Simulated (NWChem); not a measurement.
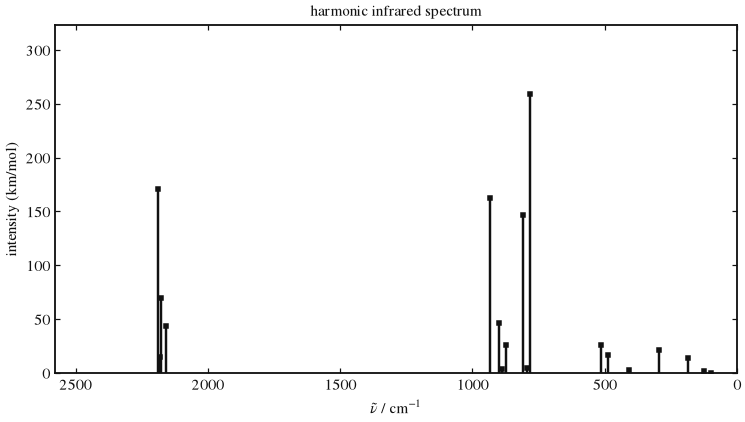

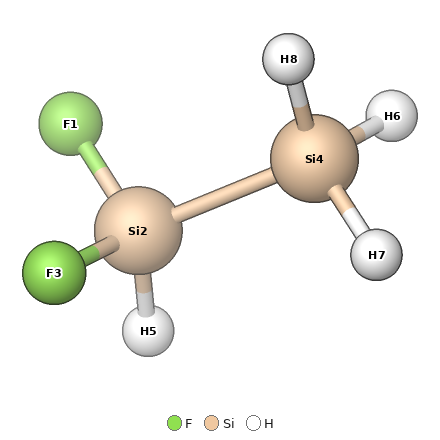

Infrared spectrum of Si₂H₄F₂, SMILES F[SiH](F)[SiH3]. Unscaled harmonic wavenumbers and double-harmonic intensities, PBE/def2-SVP (dispersion D3(BJ)), NWChem 7.3.0, at a geometry relaxed at this level, isolated molecule.

### Which lines are the most intense?

780.9 cm⁻¹ (258.6 km/mol), 2188.1 cm⁻¹ (170.9 km/mol) and 932.7 cm⁻¹ (162.8 km/mol).

### List the modes.

```csv
cm⁻¹,km/mol
98.0,0.0
126.1,1.7
183.8,14.0
293.2,20.9
408.5,2.4
489.4,16.3
515.9,26.2
780.9,258.6
792.8,4.8
809.3,146.3
871.6,25.6
888.6,3.5
898.0,46.6
932.7,162.8
2159.8,43.5
2176.4,69.2
2180.4,14.5
2188.1,170.9
```

Known limits of this run: double-zeta basis.

Time and hardware: the NWChem run behind this (8 atoms in its input) took 8 min (wall time) on one thread of Intel Xeon at 2.5 GHz (Skylake/Cascade Lake). Launch command: `nwchem calc.nw > calc.out`. The host was shared with other jobs, which can slow a run.
